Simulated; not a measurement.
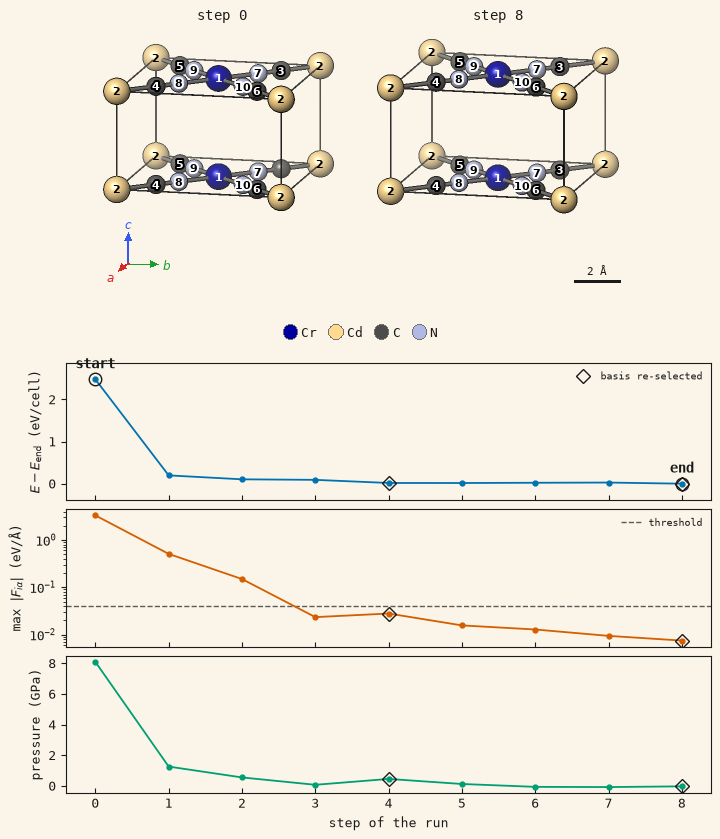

First and last geometry of a relaxation of solid CrCdC₄N₄ (a generated structure, set up in P4/mmm) (coarse preliminary run), with the history of the run. A ball-and-stick model of the cell of the calculation, seen slightly off an axis.

Level of theory: DFT PBE, scalar-relativistic, plane waves, PAW. Set-up: plane-wave cutoff 420 eV; k-point mesh 4 × 4 × 4; occupations gaussian; smearing width 0.1 eV; collinear spin; cell and atoms relaxed; force threshold 0.04 eV/Å; at most 70 steps.

**What do the curves and the structures tell?**

It converged. The largest moves relative to the cell, 0.21 Å, are those of C3, C4, C5 and C6. C6 goes along [−1 −1 0]. Largest moves by element: C 0.21 Å, N 0.15 Å. Cr and Cd stay in place. The volume changes by +17.1 %, with a = b 7.355 → 7.756 Å (+5.5 %), c 4.366 → 4.597 Å (+5.3 %). Near-neighbour distances that change, for instance: Cd2–C3 2.001 → 2.322 Å, Cr1–N10 2.030 → 1.994 Å. The space group stays P4/mmm (No. 123). Over 6 accepted moves (8 points after the start) the energy falls by 2.478 eV per cell of the calculation. Largest force component: 3.3 eV/Å at the start, 0.0075 eV/Å at the end. Pressure: 8.09 GPa at the start and −0.03 GPa at the end. The SCF was repeated twice at an unchanged geometry on a basis and grid sized afresh for the cell, which shifted the energy by 74.2 meV per cell of the calculation at most.

```
step  E − E(0), meV/atom  largest force component, eV/Å  pressure, GPa  volume, Å³/atom                      note
   0                0.00                         3.3112           8.09           23.622                          
   1             -228.09                         0.5084           1.26           25.656                          
   2             -237.45                         0.1493           0.55           26.076                          
   3             -238.72                         0.0234           0.07           26.334                          
   4             -246.14                         0.0279           0.45           26.334  same geometry, new basis
   5             -246.20                         0.0156           0.12           26.754                          
   6             -245.63                         0.0128          -0.06           27.328                          
   7             -245.14                         0.0094          -0.08           27.659                          
   8             -247.81                         0.0075          -0.03           27.659  same geometry, new basis
```

Limits of the set-up: without a dispersion correction the spacing of layers or molecules that only dispersion holds together is unreliable.

The PBE cell relaxation behind this (10 atoms in its input) took 3.6 min on one thread of Intel Xeon Platinum 8488C (Sapphire Rapids), with a peak memory of 0.82 GiB. Command: `dft run input.yaml --threads 1 --pin off --max-ram 2560MiB --backend cpu --events-out ev --progress --plain --runs-dir out`. The host was shared with other jobs. The program was a development build.
